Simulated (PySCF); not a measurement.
# C₂H₃N₃S, SMILES `Cc1nnsn1`: electronic structure

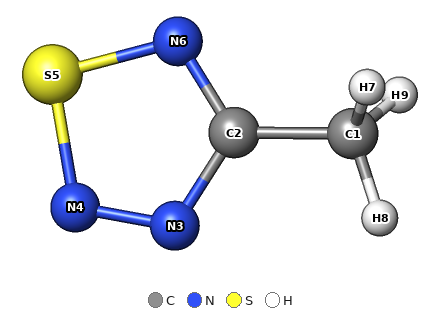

The molecule, with its atoms numbered as below. No frequency check shows the geometry to be a minimum.

Cartesian coordinates (Å):

```
C1       2.3553    0.2047    0.0000
C2       0.8865    0.0253    0.0003
N3       0.3136   -1.1925    0.0001
N4      -0.9497   -1.1342   -0.0002
S5      -1.4613    0.4314   -0.0000
N6       0.0328    1.0341    0.0001
H7       2.6600    0.7656    0.8806
H8       2.8347   -0.7694   -0.0018
H9       2.6591    0.7685   -0.8805
```

## 1. Localised orbitals

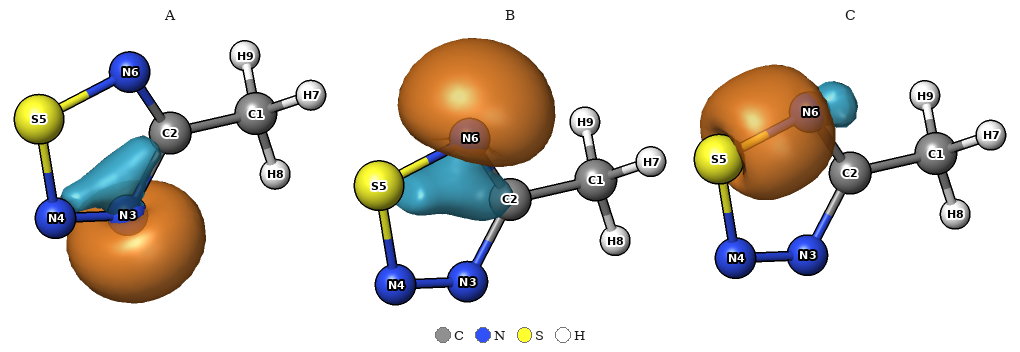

Intrinsic bond orbitals (IBO), occupied; each surface holds about 85 % of the orbital's density. Energies are diagonal elements of the Fock matrix.

Method: CAM-B3LYP/def2-SVP; geometry: GFN2-xTB; program: PySCF.

> What does each orbital represent in a Lewis picture?

By panel:
- A: lone pair on N3 (sp1.8-type) (N3 96 %; −12.2 eV)
- B: lone pair on N6 (sp1.7-type) (N6 96 %; −12.6 eV)
- C: σ bond N6–S5 (N6 57 %, S5 42 %; −21.2 eV)

## 2. Magnetic shielding

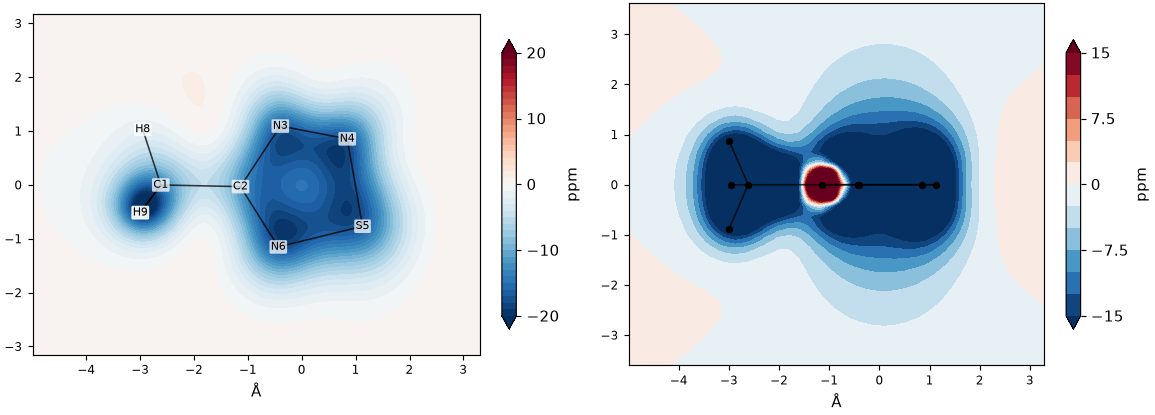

Isotropic NICS 1.0 Å above the plane of the 5-membered ring C2/N3/N4/S5/N6 (left) and isotropic NICS in a plane perpendicular to the same ring (right); GIAO shieldings; atoms are projected onto the map; negative values mean shielding.

Computed with PySCF, B3LYP/def2-SVP, geometry: GFN2-xTB.

> What does the map say about the ring?

It is strongly diatropic (aromatic): NICS(0) = −15.2, NICS(1) = −14.9, NICS(1)zz = −37.3 ppm.

## 3. Stretching a bond

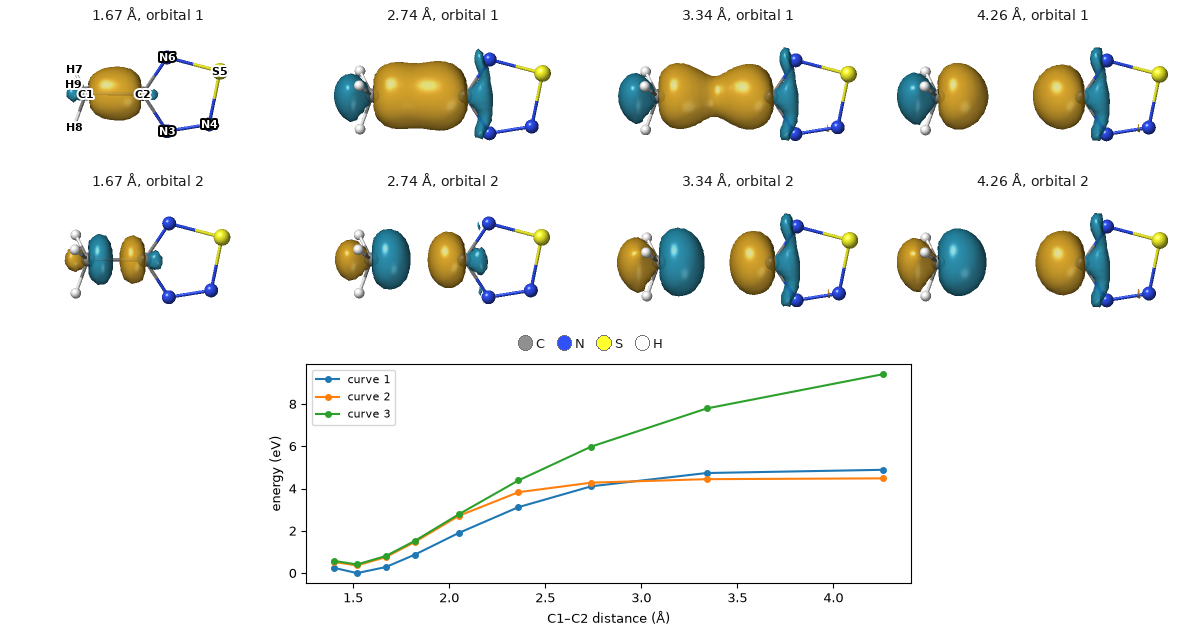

Rigid stretch of the C1–C2 bond. The two CASSCF(2,2) natural orbitals nearest half filling (orbital 1 the more occupied). Below: energies along the scan, from the lowest point of the three curves.

Level of theory: def2-SVP basis (PySCF), at a geometry from GFN2-xTB.

> How do the occupations change along the stretch?

1.67 Å: 1.97 and 0.03; 2.74 Å: 1.67 and 0.33; 3.34 Å: 1.34 and 0.66; 4.26 Å: 1.09 and 0.91. At the longest distance computed (4.26 Å) they are 1.09 and 0.91, and the effective number of unpaired electrons is 2.0.

UHF's ⟨S²⟩ passes 1 along the scan (up to 1.50), so it also polarises electrons outside the stretched bond; its energy lowering isn't due to that bond alone.

> Which curve is which method?

Curve 1 is CASSCF(2,2). Curve 2 is UHF. Curve 3 is RHF. RHF rises too steeply because it keeps both electrons in one orbital and so mixes in ionic fragments.

UHF already breaks spin symmetry near equilibrium here (⟨S²⟩ = 0.29 at 1.52 Å), for reasons apart from this bond.

> How much energy does the stretch cost?

By CASSCF, 4.9 eV from the lowest point of the scan (1.52 Å) to 4.26 Å; RHF gives 9.0 eV from its own lowest point. The fragments aren't relaxed and dynamic correlation is missing, so this isn't a bond dissociation energy.

The PySCF runs shown took 21 s, 30 s and 12 min on 1 thread of Arm Neoverse N1 (shared host).
